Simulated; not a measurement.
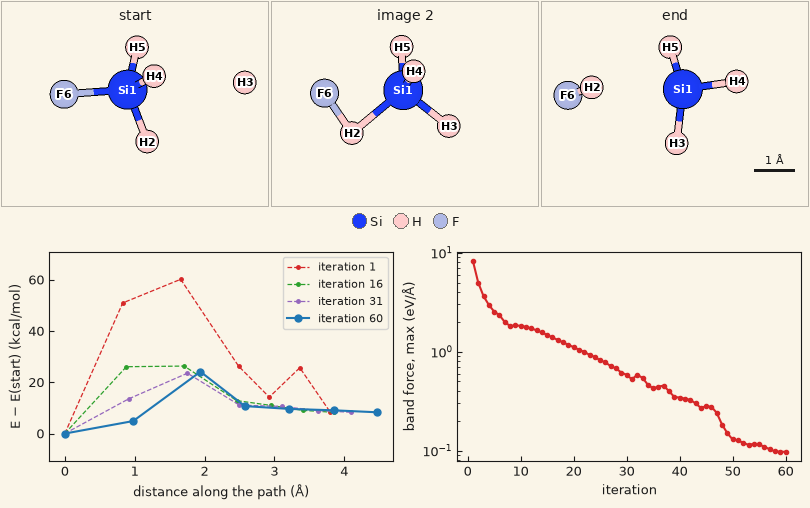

A nudged-elastic-band calculation for SiH$_{4}$F (multiplicity 2), made up at the start of SiH₃F and H. Images are numbered from 0 (start) to 6 (end). The plot follows the band through its iterations. Style: ball-and-stick. Shown from a free direction.

Computed with an electronic-structure code, UKS PBE-D4/def2-SVP.

The input:
```yaml
crystal:
  periodic: [false, false, false]
  atoms:
    - { symbol: Si, position_ang: [-0.257791, -0.000881, 0.924023] }
    - { symbol: H, position_ang: [1.199307, 0.000448, 1.28533] }
    - { symbol: H, position_ang: [1.400493, 0.00448, -1.609723] }
    - { symbol: H, position_ang: [-0.601506, 1.230508, 0.137434] }
    - { symbol: H, position_ang: [-0.599304, -1.233156, 0.137969] }
    - { symbol: F, position_ang: [-1.139801, -0.001397, 2.306367] }
magnetization:
  spin_polarized: true
  initial_magnetization: 1
basis:
  gaussian: { orbitals: def2-SVP }
hamiltonian:
  xc: pbe
  dispersion: d4
neb:
  order_check: false
  images: 5
  f_tol: 0.03
  max_iterations: 60
  max_displacement: 0.02
  optimiser: fire
  final_atoms:
    - { symbol: Si, position_ang: [-0.23565169, 0.27909147, -0.10088776] }
    - { symbol: H, position_ang: [0.35439947, 0.09847906, 2.34081697] }
    - { symbol: H, position_ang: [1.1363677, -0.11447933, -0.5655826] }
    - { symbol: H, position_ang: [-0.8073364, 1.39207145, -0.93737444] }
    - { symbol: H, position_ang: [-1.16716384, -0.89683149, -0.03702068] }
    - { symbol: F, position_ang: [0.72078277, -0.75832916, 2.48144851] }
  initial_path:
    images:
      - { positions_ang: [[-0.257791, -0.000881, 0.924023], [1.199307, 0.000448, 1.28533], [1.400493, 0.00448, -1.609723], [-0.601506, 1.230508, 0.137434], [-0.599304, -1.233156, 0.137969], [-1.139801, -0.001397, 2.306367]] }
      - { positions_ang: [[-0.18867366, -0.00059579, 0.61682425], [0.83694761, 0.0003174, 1.42511069], [1.35828341, 0.00379746, -1.27732855], [-0.66214156, 1.21704209, -0.04704457], [-0.6592452, -1.21966595, -0.04678633], [-0.6837726, -0.0008932, 2.5106245]] }
      - { positions_ang: [[-0.11955632, -0.00031059, 0.3096255], [0.47458821, 0.00018679, 1.56489139], [1.31607382, 0.00311492, -0.9449341], [-0.72277712, 1.20357618, -0.23152313], [-0.7191864, -1.2061759, -0.23154167], [-0.2277442, -0.00038941, 2.71488201]] }
      - { positions_ang: [[-0.05043897, -2.538e-05, 0.00242675], [0.11222882, 5.619e-05, 1.70467208], [1.27386423, 0.00243238, -0.61253965], [-0.78341268, 1.19011028, -0.4160017], [-0.7791276, -1.19268585, -0.416297], [0.2282842, 0.00011439, 2.91913951]] }
      - { positions_ang: [[-0.11217655, 0.09301357, -0.03201142], [0.19295237, 0.03286381, 1.91672038], [1.22803205, -0.03653819, -0.5968873], [-0.79138725, 1.25743067, -0.58979261], [-0.90847301, -1.09406773, -0.28987156], [0.39245039, -0.25270013, 2.77324251]] }
      - { positions_ang: [[-0.17391412, 0.18605252, -0.06644959], [0.27367592, 0.06567144, 2.12876867], [1.18219987, -0.07550876, -0.58123495], [-0.79936183, 1.32475106, -0.76358352], [-1.03781842, -0.99544961, -0.16344612], [0.55661658, -0.50551464, 2.62734551]] }
      - { positions_ang: [[-0.23565169, 0.27909147, -0.10088776], [0.35439947, 0.09847906, 2.34081697], [1.1363677, -0.11447933, -0.5655826], [-0.8073364, 1.39207145, -0.93737444], [-1.16716384, -0.89683149, -0.03702068], [0.72078277, -0.75832916, 2.48144851]] }
```

Command:
```bash
dft run input.yaml --threads 1 --pin off --max-ram 2048MiB --backend cpu --events-out ev --progress --plain --runs-dir out
```

**Judge this run.**

The result isn't final. The band hadn't converged when the run stopped after 60 iterations. The largest component of the band force went from 8.2 to 0.097 eV/Å. The barrier read from it is provisional, though the highest image hardly moved in the last two iterations. The step length is far from the usual. The first iteration put the highest image at 60.2 kcal/mol. The highest point, image 2, lies 24.1 kcal/mol above the start and 15.8 kcal/mol above the end; the end is at +8.3 kcal/mol relative to the start.

Limits of the set-up: the start holds two separate molecules, 2.9 Å apart at their closest, whose relative position is a soft coordinate.

Cost: 3.4 min on 1 thread of Intel(R) Xeon(R) 6975P-C (Granite Rapids), on a shared host, peak memory 0.12 GiB.
